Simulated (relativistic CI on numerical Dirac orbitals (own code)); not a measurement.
```
atom Fe  Z=26  charge=2  electrons=24
nucleus A=56  rms_radius_fm=3.7377
hamiltonian dirac-coulomb  breit=on  qed=on  c_scale=1
orbitals kli  potential=per-configuration
slater_scale 0.8
correlation none
mixing on
configurations
  [Ar] 3d6
  [Ne] 3s2 3p5 3d7
end
absorption M2,3 T=10 lorentz=0.8 gauss=0.3
crystal_field D4h 10Dq=10750 Ds=430 Dt=880
```

Multiplet model: relativistic Dirac–Coulomb–Breit theory, one configuration a step, Slater integrals scaled by 0.8, 10 K, Voigt broadening (Lorentzian 0.8 eV, Gaussian 0.3 eV full widths), computed with a radial Dirac CI code. Dichroism is for the ground state at zero temperature, magnetised by an exchange field of 10 meV on Sz (linear: z less the mean of x and y).

The M₂,₃ X-ray absorption spectrum that results, with the strongest transitions as sticks:

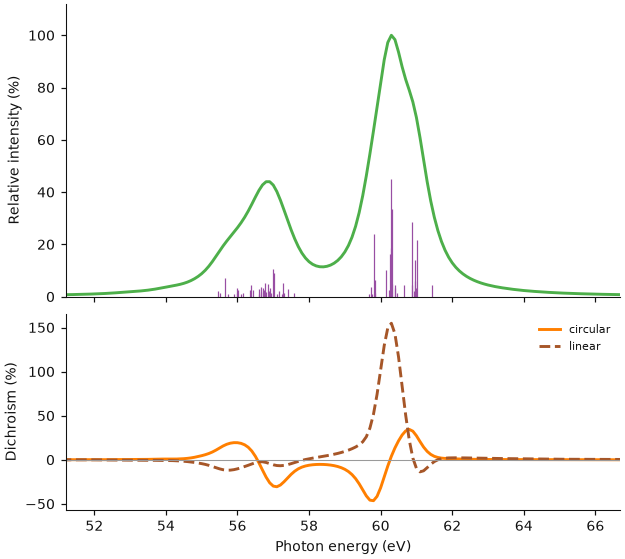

The main maxima lie at 56.9 eV (44) and 60.3 eV (100), heights in % of the largest; the centroid is at 59.2 eV. The ground state has S = 2.00. The circular dichroism (Δm = −1 less Δm = +1) is largest at 59.8 eV, −46 % of the isotropic maximum. The magnetised ground state has ⟨Lz⟩ = −0.15 and ⟨Sz⟩ = −2.00.

Known limits: free-ion energies, so absolute edge positions are off by a few eV from solids; core and valence shell share one n, so the strongest features autoionise and are far broader and can lie several eV off in experiment.
